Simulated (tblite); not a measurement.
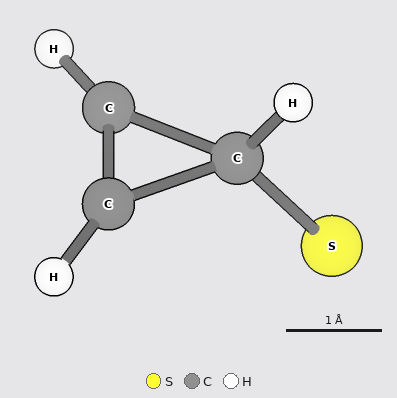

*The structure (ball-and-stick view, seen at a tilt).*

Bond lengths as drawn: C–C 1.31 to 1.50 Å, C–H 1.07 to 1.10 Å and C–S 1.76 Å.

## Energy and gradient calculation of C3H3S (charge −1)

C3H3S, charge −1, computed with GFN1-xTB, R-SCC (tblite 0.8.0).

The geometry comes from this level: GFN2-xTB.

### The input (calc.py)
```python
import json
import numpy as np
from tblite.interface import Calculator
from tblite.interface import symbols_to_numbers

symbols = list(map(str, np.loadtxt("molecule.xyz", skiprows=2, usecols=0, dtype=str, ndmin=1)))
numbers = np.array(symbols_to_numbers(symbols))
positions = np.loadtxt("molecule.xyz", skiprows=2, usecols=(1, 2, 3), ndmin=2) / 0.529177210903

tb = Calculator("GFN1-xTB", numbers, positions, charge=-1, uhf=0)
tb.set("accuracy", 0.1)
wfn = tb.singlepoint()

print(f"Energy: {wfn.get('energy'):.8f} Eh")
eps = np.atleast_2d(wfn.get("orbital-energies")) * 27.211386
occ = np.atleast_2d(wfn.get("orbital-occupations"))
filled = occ.sum(axis=0) if eps.shape[0] == 1 else occ[0]
homo = np.nonzero(filled > 0.5)[0].max()
print(f"HOMO {eps[0, homo]:.4f} eV")
if homo + 1 < eps.shape[1]:
    print(f"LUMO {eps[0, homo + 1]:.4f} eV, gap {eps[0, homo + 1] - eps[0, homo]:.4f} eV")
mu = wfn.get("dipole") * 2.541746
print(f"|mu|: {np.linalg.norm(mu):.4f} D, components " + " ".join(f"{c:.4f}" for c in mu))
q = wfn.get("charges")
g = wfn.get("gradient")
print("atom     charge      dE/dx        dE/dy        dE/dz   (Eh/bohr)")
for i, s in enumerate(symbols):
    print(f"{s:<2}{i + 1:<3} {q[i]:9.4f} {g[i, 0]:12.7f} {g[i, 1]:12.7f} {g[i, 2]:12.7f}")
print(f"gradient norm {np.linalg.norm(g):.6f} Eh/bohr")
out = {k: np.asarray(wfn.get(k)).tolist() for k in ("energy", "gradient", "charges", "dipole", "orbital-energies", "orbital-occupations")}
out.update(symbols=symbols, positions=(positions * 0.529177210903).tolist())
json.dump(out, open("results.json", "w"))
```

### File molecule.xyz
```
7

S     -2.052020    -0.450390    -0.615660
C     -0.382310     0.120920    -0.594280
C      0.293520     0.559060     0.676980
C      0.691400    -0.585830     0.187420
H     -0.084680     0.622310    -1.524850
H      0.295950     1.223310     1.515060
H      1.238140    -1.489380     0.355330
```

Hardware: 1 thread of Intel Xeon @ 2.70GHz, 189 GiB of memory available, shared host.

Launch command:
```bash
python calc.py
```

### Log
```
------------------------------------------------------------
  cycle        total energy    energy error   density error
------------------------------------------------------------
      1     -11.62430651988  -1.1771359E+01   6.9405990E-01
      2     -11.70744165997  -8.3135140E-02   3.9119731E-01
      3     -11.70848926890  -1.0476089E-03   1.1322402E-01
      4     -11.70998142148  -1.4921526E-03   2.0640693E-02
      5     -11.71050497409  -5.2355261E-04   4.8848247E-03
      6     -11.71052072625  -1.5752156E-05   1.7713265E-03
      7     -11.71052475907  -4.0328224E-06   6.1316125E-05
      8     -11.71052476017  -1.0975452E-09   6.4850600E-05
      9     -11.71052476236  -2.1954669E-09   2.7554940E-05
     10     -11.71052476299  -6.2606631E-10   8.9642525E-06
     11     -11.71052476307  -7.8399509E-11   9.3838451E-08
------------------------------------------------------------

 total:                                   0.005 sec
Energy: -11.71052476 Eh
HOMO -2.4616 eV
LUMO -1.0307 eV, gap 1.4308 eV
|mu|: 8.1623 D, components 7.6435 1.6596 2.3333
atom     charge      dE/dx        dE/dy        dE/dz   (Eh/bohr)
S 1     -0.7555    0.0049868    0.0020798   -0.0007995
C 2      0.0960    0.0119429    0.0011429    0.0068001
C 3     -0.1152   -0.0000334   -0.0112924   -0.0029750
C 4     -0.1150   -0.0067901    0.0080389    0.0051782
H 5     -0.0718   -0.0068356   -0.0021362   -0.0005584
H 6     -0.0193   -0.0007030   -0.0015551   -0.0049394
H 7     -0.0193   -0.0025676    0.0037219   -0.0027061
gradient norm 0.024507 Eh/bohr
```

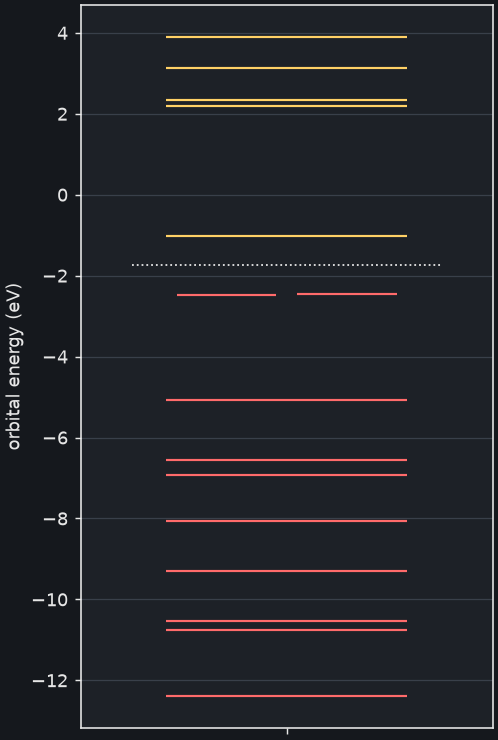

*Orbital energies near the frontier; the dotted line parts filled from empty levels, and levels within 0.02 eV of each other stand side by side.*

Highest filled −2.46 eV, lowest empty −1.03 eV, 1.43 eV apart.

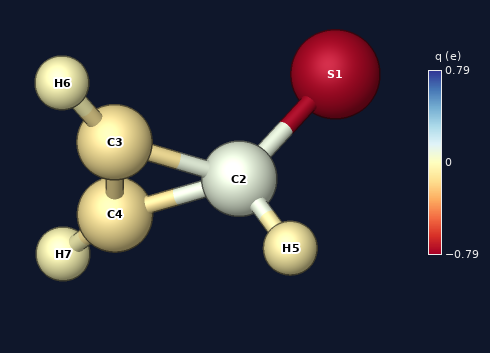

*Mulliken charges, as the colour of each atom (ball-and-stick view, seen at a tilt; atoms are numbered from 1 in the order of the input).*

By element: S −0.76, C −0.12 to +0.10 and H −0.07 to −0.02 e.

### Results in brief

- outcome: converged
- total energy: −11.710525 hartree
- basis functions: 27
- largest force: 0.709 eV/Å
- HOMO: −2.46 eV
- LUMO: −1.03 eV
- peak memory: 0.067 GiB

Timing: the tblite run behind this (7 atoms in its input) took 0.22 s on one thread of Intel Xeon at 2.7 GHz. The machine was shared with other jobs, which can slow a run.
